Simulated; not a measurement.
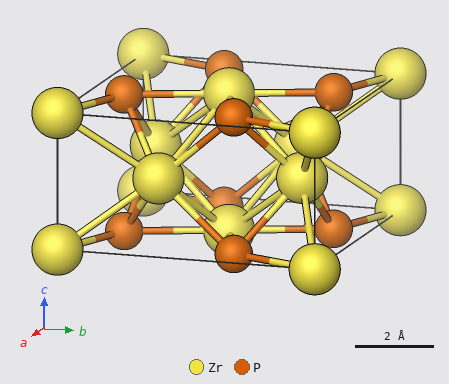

Ball-and-stick drawing of the structure, looking slightly off an axis. The edges of the conventional unit cell are marked. Cell: a = 7.02 Å, b = 7.02 Å, c = 3.63 Å, α = 90.00°, β = 90.00°, γ = 90.00°.

The cell started as a structure type filled with these elements by a generator (whether the compound takes this form wasn't checked). Earlier steps of the study, as a rule a relaxation of our own, may have changed the cell and positions, so they can lie some per cent off the listed ones. It went into a calculation with the program.

> Caption:

The solid is Zr3P2. Its lattice is primitive tetragonal, its space group P4/mbm (No. 127). The cell comprises 2 formula units: 6 Zr, 4 P. With all contacts inside bonding distance counted, the coordination numbers are Zr 11 to 12 (mean 11.3) and P 8. Not all metal-metal contacts are counted.

The numbers come from an electronic-structure code, DFT PBE, scalar-relativistic, plane waves, PAW, using 420 eV cutoff, Brillouin-zone sampling on a 6×6×10 mesh, Gaussian smearing of 0.1 eV, no spin polarisation.

> Classify it as metallic or gapped, with the value.

A metal: bands cross the Fermi level.

> Predict the Bader charges.

Zr +0.86 to +1.22 e; P -1.65 e.

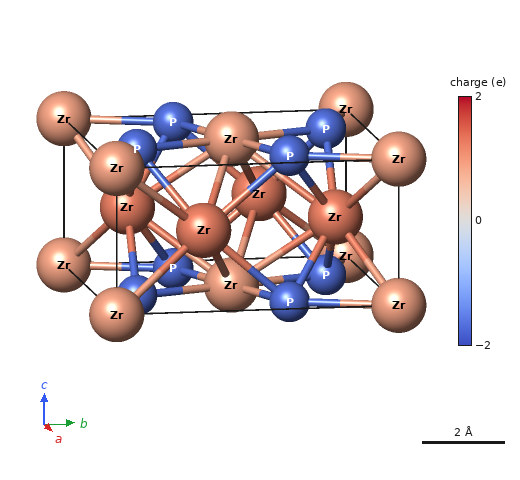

The atoms coloured by those charges. The run's cell of 10 atoms is drawn.

> Can this geometry be taken as optimised?

Yes. All forces vanish to within 0.01 eV/Å. The pressure is 0.0 GPa, close to zero.

Time and hardware: the PBE single point behind this (10 atoms in its input) took 3.3 min of wall time on one thread of AMD EPYC 7B13 (Zen 3), with a peak memory of 1.2 GiB. Launch command: `dft run input.yaml --threads 1 --pin off --max-ram 2560MiB --backend cpu --events-out ev --progress --plain --runs-dir out`. The host was shared with other jobs. The program was a development build.
